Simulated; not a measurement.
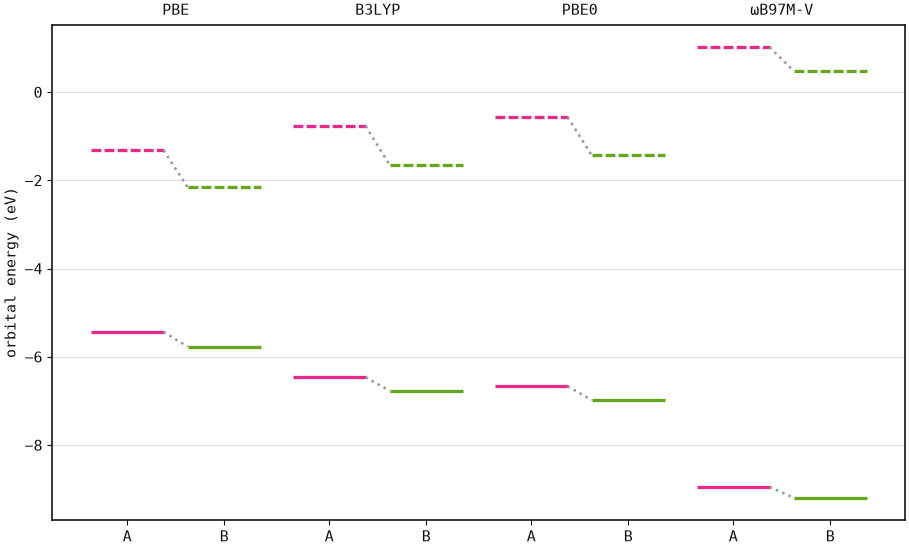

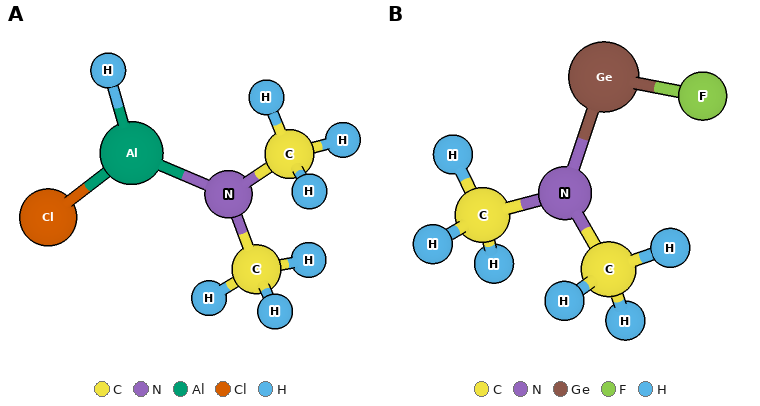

One change: A, C₂H₇AlClN (SMILES C[N](C)[AlH][Cl]), becomes B, C₂H₆FGeN (SMILES C[N](C)[Ge][F]). AlHCl (bound through Al) on N is replaced by GeF (bound through Ge). HOMO (solid) and LUMO (dashed) computed in def2-TZVPP at PBE0-D4/def2-TZVP geometries, both minima by their frequencies, gas phase. Empty levels above zero depend strongly on the basis.

What does the change do to HOMO and LUMO?

PBE: the HOMO falls by 0.34 eV, the LUMO falls by 0.84 eV, and the separation goes from 4.12 to 3.61 eV. B3LYP: the HOMO falls by 0.31 eV, the LUMO falls by 0.89 eV, and the separation goes from 5.70 to 5.11 eV. PBE0: the HOMO falls by 0.32 eV, the LUMO falls by 0.87 eV, and the separation goes from 6.10 to 5.55 eV. ωB97M-V: the HOMO falls by 0.25 eV, the LUMO falls by 0.54 eV, and the separation goes from 9.97 to 9.67 eV.

Do the functionals agree on the effect?

They agree on the direction for both levels; the HOMO shift lies between −0.34 and −0.25 eV and the LUMO shift between −0.89 and −0.54 eV, while the separations themselves differ by up to 6.1 eV between functionals.

Known limits of this run: one conformer of each flexible molecule.
